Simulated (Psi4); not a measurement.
# TlBr (SMILES [Br][Tl]): revPBE/def2-TZVPPD (core potential)

What is the energy change on altering one bond length of TlBr at revPBE/def2-TZVPPD (core potential)? Input form: a Python script.

Program for the calculation: Psi4 1.11.

### Step 1. The structure to begin with

TlBr: 2 atoms, total charge 0, spin state singlet. As SMILES, `[Br][Tl]`. The bond length is the measured one.

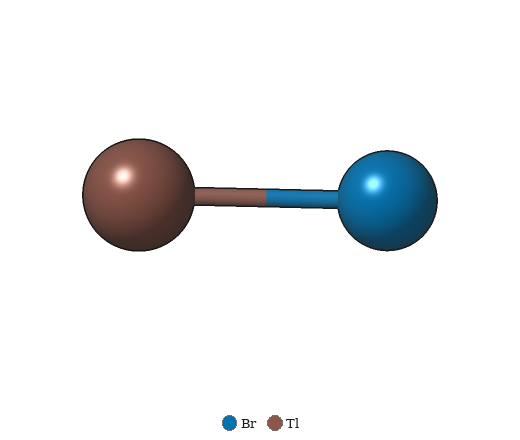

The structure, seen from a chosen angle (bromine blue, thallium brown).

### Step 2. Energy and gradient at revPBE/def2-TZVPPD (core potential)

run.py

```python
import psi4

psi4.set_memory('1600 MB')
psi4.set_num_threads(1)
psi4.core.set_output_file('brtl.out', False)

mol = psi4.geometry("""
Br
Tl 1 2.618191
symmetry c1
""")

options = {'basis': 'def2-TZVPPD', 'reference': 'rks', 'puream': True, 'e_convergence': 1e-09, 'd_convergence': 1e-08, 'scf_type': 'pk', 'dft_radial_points': 99, 'dft_spherical_points': 590}
psi4.set_options(options)

E, wfn = psi4.gradient('REVPBE', return_wfn=True)
psi4.oeprop(wfn, 'LOWDIN_CHARGES', 'MULLIKEN_CHARGES', 'DIPOLE')
print('gradient / Eh bohr^-1')
print(E.np.round(6))
print(f'energy = {wfn.energy():.10f} Eh')
for k, v in sorted(psi4.core.scalar_variables().items()):
    print(f'{k:45s} {v:18.10f}')
```

Command:

```
python run.py
```

brtl.out:

```text
[...]
    !!!  WARNING: ECP capability is in beta. Please check occupations closely.  !!!
[...]
  Running in c1 symmetry.
[...]
  Nuclear repulsion =  148.554956396401195
[...]
  Multiplicity = 1
[...]
  Nalpha       = 28
  Nbeta        = 28
[...]
    Number of basis functions: 113
[...]
   @RKS iter   1: -2746.07136455460659   -1.72806e+00   1.52510e-02 ADIIS/DIIS
[...]
   @RKS iter  12: -2746.62446486194540   -1.36424e-11   5.94773e-09 DIIS
[...]
  @RKS Final Energy: -2746.62446486194540
   => Energetics <=
    Nuclear Repulsion Energy =            148.5549563964011952
    One-Electron Energy =               -4181.7838436864985852
    Two-Electron Energy =                1392.7507993820308911
    DFT Exchange-Correlation Energy =    -106.1463769538792974
    Empirical Dispersion Energy =           0.0000000000000000
    VV10 Nonlocal Energy =                  0.0000000000000000
    Total Energy =                      -2746.6244648619453983
[...]
  -Total Gradient:
     Atom            X                  Y                   Z
    ------   -----------------  -----------------  -----------------
       1        0.000000000059    -0.000000000020     0.010544506106
       2       -0.000000000059     0.000000000020    -0.010568725341
[...]
 Multipole Moments:
 ------------------------------------------------------------------------------------
     Multipole            Electronic (a.u.)      Nuclear  (a.u.)        Total (a.u.)
 ------------------------------------------------------------------------------------
 L = 1.  Multiply by 2.5417464519 to convert [e a0] to [Debye]
 Dipole X            :         -0.0000000            0.0000000           -0.0000000
 Dipole Y            :          0.0000000            0.0000000            0.0000000
 Dipole Z            :         97.8062824          -96.1467642            1.6595182
 Magnitude           :                                                    1.6595182
[...]
  Mulliken Charges: (a.u.)
   Center  Symbol    Alpha    Beta     Spin     Total
       1    BR    17.74650 17.74650  0.00000 -0.49300
       2    TL    10.25350 10.25350  0.00000  0.49300
   Total alpha = 28.00000, Total beta = 28.00000, Total charge = -0.00000
  Lowdin Charges: (a.u.)
   Center  Symbol    Alpha    Beta     Spin     Total
       1    BR    17.66835 17.66835  0.00000 -0.33671
       2    TL    10.33165 10.33165  0.00000  0.33671
  Total alpha = 28.00000, Total beta = 28.00000, Total charge = -0.00000
```

Standard output:

```text
gradient / Eh bohr^-1
[[ 0.       -0.        0.010545]
 [-0.        0.       -0.010569]]
energy = -2746.6244648619 Eh
CURRENT ENERGY                                  -2746.6244648619
CURRENT REFERENCE ENERGY                        -2746.6244648619
DD SOLVATION ENERGY                                 0.0000000000
DFT FUNCTIONAL TOTAL ENERGY                     -2746.6244648619
DFT TOTAL ENERGY                                -2746.6244648619
DFT VV10 ENERGY                                     0.0000000000
DFT XC ENERGY                                    -106.1463769539
GRID ELECTRONS ALPHA                               27.9999997254
GRID ELECTRONS BETA                                27.9999997254
GRID ELECTRONS TOTAL                               55.9999994508
NUCLEAR REPULSION ENERGY                          148.5549563964
ONE-ELECTRON ENERGY                             -4181.7838436865
PCM POLARIZATION ENERGY                             0.0000000000
PE ENERGY                                           0.0000000000
SCF ITERATION ENERGY                            -2746.6244648619
SCF ITERATIONS                                     12.0000000000
SCF TOTAL ENERGY                                -2746.6244648619
TWO-ELECTRON ENERGY                              1392.7507993820
XC GRID RADIAL POINTS                              99.0000000000
XC GRID SPHERICAL POINTS                          590.0000000000
XC GRID TOTAL POINTS                           110941.0000000000
```

Wall time 23 s (1 thread of AMD EPYC 9R45 (Zen 5), shared host); peak memory 0.65 GiB.

### Step 3. The distorted shape

brtl.xyz

```xyz
2
BrTl
Br     0.000000     0.000000    -1.309109
Tl     0.000000     0.000000     2.618191
```

brtl.py

```python
import psi4

psi4.set_memory(1600000000)
psi4.set_num_threads(1)
psi4.set_output_file('run.log', False)

with open('brtl.xyz') as f:
    atoms = ''.join(f.readlines()[2:])
molecule = psi4.geometry('0 1\n' + atoms + 'symmetry c1\nno_reorient\nno_com')

psi4.set_options({
    'basis': 'def2-TZVPPD',
    'puream': True,
    'e_convergence': 1e-09,
    'd_convergence': 1e-08,
    'scf_type': 'pk',
    'dft_radial_points': 99,
    'dft_spherical_points': 590,
})

result, w = psi4.gradient('revpbe', return_wfn=True)
print('gradient / Eh bohr^-1')
print(result.np.round(6))
print(f'energy = {w.energy():.10f} Eh')
for k, v in sorted(psi4.core.scalar_variables().items()):
    print(f'{k:45s} {v:18.10f}')
```

Command:

```
python brtl.py
```

run.log:

```text
[...]
    !!!  WARNING: ECP capability is in beta. Please check occupations closely.  !!!
[...]
  Running in c1 symmetry.
[...]
  Nuclear repulsion =   99.036297161523194
[...]
  Multiplicity = 1
[...]
  Nalpha       = 28
  Nbeta        = 28
[...]
    Number of basis functions: 113
[...]
   @RKS iter   1: -2745.99195360139265   -1.78248e+00   1.55162e-02 DIIS/ADIIS
[...]
   @RKS iter  18: -2746.57189234760472    3.18323e-12   5.09456e-10 DIIS
[...]
    Orbital Energies [Eh]
    ---------------------
    Doubly Occupied:
       1A   -480.934564     2A    -61.714535     3A    -55.618311
       4A    -55.616905     5A    -55.616905     6A     -8.309720
       7A     -6.179488     8A     -6.175364     9A     -6.175364
      10A     -4.914081    11A     -2.925775    12A     -2.925775
      13A     -2.921880    14A     -2.380148    15A     -2.379156
      16A     -2.379156    17A     -2.376155    18A     -2.376151
      19A     -0.652981    20A     -0.652981    21A     -0.648787
      22A     -0.648787    23A     -0.647319    24A     -0.582763
      25A     -0.413528    26A     -0.185431    27A     -0.171087
      28A     -0.171087
[...]
  @RKS Final Energy: -2746.57189234760472
   => Energetics <=
    Nuclear Repulsion Energy =             99.0362971615231942
    One-Electron Energy =               -4083.5408169298775647
    Two-Electron Energy =                1344.0077328556831162
    DFT Exchange-Correlation Energy =    -106.0751054349332634
    Empirical Dispersion Energy =           0.0000000000000000
    VV10 Nonlocal Energy =                  0.0000000000000000
    Total Energy =                      -2746.5718923476047166
[...]
 Multipole Moments:
 ------------------------------------------------------------------------------------
     Multipole            Electronic (a.u.)      Nuclear  (a.u.)        Total (a.u.)
 ------------------------------------------------------------------------------------
 L = 1.  Multiply by 2.5417464519 to convert [e a0] to [Debye]
 Dipole X            :         -0.0000000            0.0000000           -0.0000000
 Dipole Y            :          0.0000000            0.0000000            0.0000000
 Dipole Z            :        -12.8728208           17.3159309            4.4431101
 Magnitude           :                                                    4.4431101
[...]
  -Total Gradient:
     Atom            X                  Y                   Z
    ------   -----------------  -----------------  -----------------
       1        0.000000000004    -0.000000000003    -0.022319373523
       2       -0.000000000002     0.000000000004     0.022320496927
[...]
```

Standard output:

```text
gradient / Eh bohr^-1
[[ 0.       -0.       -0.022319]
 [-0.        0.        0.02232 ]]
energy = -2746.5718923476 Eh
CURRENT ENERGY                                  -2746.5718923476
CURRENT REFERENCE ENERGY                        -2746.5718923476
DD SOLVATION ENERGY                                 0.0000000000
DFT FUNCTIONAL TOTAL ENERGY                     -2746.5718923476
DFT TOTAL ENERGY                                -2746.5718923476
DFT VV10 ENERGY                                     0.0000000000
DFT XC ENERGY                                    -106.0751054349
GRID ELECTRONS ALPHA                               28.0000000415
GRID ELECTRONS BETA                                28.0000000415
GRID ELECTRONS TOTAL                               56.0000000830
NUCLEAR REPULSION ENERGY                           99.0362971615
ONE-ELECTRON ENERGY                             -4083.5408169299
PCM POLARIZATION ENERGY                             0.0000000000
PE ENERGY                                           0.0000000000
SCF ITERATION ENERGY                            -2746.5718923476
SCF ITERATIONS                                     18.0000000000
SCF TOTAL ENERGY                                -2746.5718923476
TWO-ELECTRON ENERGY                              1344.0077328557
XC GRID RADIAL POINTS                              99.0000000000
XC GRID SPHERICAL POINTS                          590.0000000000
XC GRID TOTAL POINTS                           111198.0000000000
```

Run time: 20 s. Hardware: 1 thread of AMD EPYC 9R45 (Zen 5), shared host; peak memory 0.64 GiB.

### Step 4. Summary of results

At revPBE/def2-TZVPPD (core potential):

| quantity | value |
| --- | --- |
| first shape: total energy | -2746.62446 Eh |
| first shape: dipole moment | 4.22 D |
| first shape: HOMO energy | -6.22 eV |
| first shape: LUMO energy | -2.39 eV |
| first shape: HOMO–LUMO gap | 3.84 eV |
| first shape: largest force on an atom | 0.543 eV/Å |
| distorted shape: total energy | -2746.57189 Eh |
| distorted shape: dipole moment | 11.29 D |
| distorted shape: HOMO energy | -4.66 eV |
| distorted shape: LUMO energy | -3.67 eV |
| distorted shape: HOMO–LUMO gap | 0.99 eV |
| distorted shape: largest force on an atom | 1.148 eV/Å |
| energy change with the Br1–Tl2 bond stretched from 2.618 to 3.927 Å | 1.431 eV |

One bond (distorted shape) is far stretched, which a spin-restricted single reference describes badly; a broken-symmetry solution may lie lower. With the Br1–Tl2 bond stretched from 2.618 to 3.927 Å the energy rises by 1.43 eV (33 kcal/mol). The first shape isn't relaxed at this level, so the change isn't measured from a minimum. A restricted reference can't describe the breaking bond well at this length. The largest force (first shape) is 0.54 eV/Å: the shape isn't a stationary point for this species at this level.
